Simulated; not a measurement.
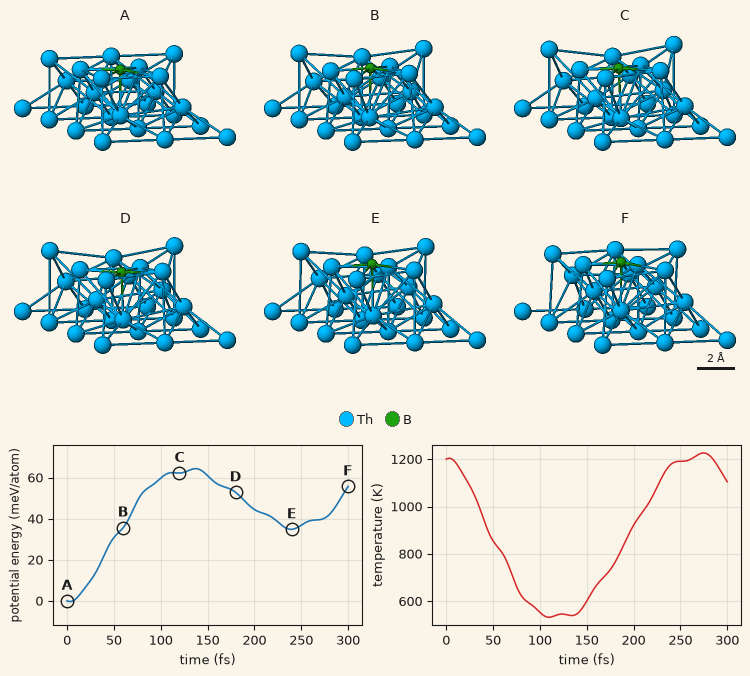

A Born-Oppenheimer molecular dynamics run of B on Th(110) (19 atoms in the cell), 300 fs long. Frames (A at 0 fs, B at 60 fs, C at 120 fs, D at 180 fs, E at 240 fs, F at 300 fs) and the history of the run. A ball-and-stick model of the simulation cell, with the vacuum cut short, seen slightly off an axis. Bonds to atoms that aren't drawn are left out.

The calculation used DFT PBE, scalar-relativistic, plane waves, PAW. Set-up: plane-wave cutoff 150 eV; k-point mesh 1 × 3 × 1; Fermi-Dirac smearing 0.05 eV; 6 atoms held fixed; Nosé-Hoover thermostat (NVT); set temperature 1200 K; time step 1.5 fs; thermostat time 200.0 fs.

Describe the run.

Over the second half the temperature averages 1004 K (spread ±204 K). The temperature is still climbing (565 K in the second quarter, 1180 K in the last), so the run isn't equilibrated. The potential energy in the second half lies on average 45.2 meV per atom above the first frame. Root-mean-square distances from the starting positions over the second half, with the common drift of all atoms taken out: Th 0.45 Å, B 0.40 Å. That is small against the typical shortest distance between atoms in the first frame, about 3.3 Å: the atoms vibrate about their sites and the arrangement holds. The conserved quantity stays between −0.0025 and 0.017 meV per atom of its start. A straight-line fit has a slope that amounts to +0.0064 meV per atom over 300 fs (under 0.1 % of the mean kinetic energy), its mean offset in the second half is under 0.1 %, and the ripple about the line is under 0.1 % of the kinetic energy's fluctuation. With a drift under 2 % and a ripple under 7 %, the integration is accurate. The plane-wave cutoff is below what these potentials need, so energies and forces are off.

Limits of the set-up: the cutoff lies below the recommended one; the periodic images lie only 7.2 Å apart, so the values are limited by the cell's size.

The PBE dynamics run behind this (19 atoms in its input) needed 3.3 min of wall time on 4 threads of Intel Xeon 6975P-C (Granite Rapids), with a peak memory of 0.89 GiB. Launch command: `dft run input.yaml --threads 4 --pin off --max-ram 10240MiB --backend cpu --events-out ev --progress --plain --runs-dir out`. The host was shared, and the program was a development build.
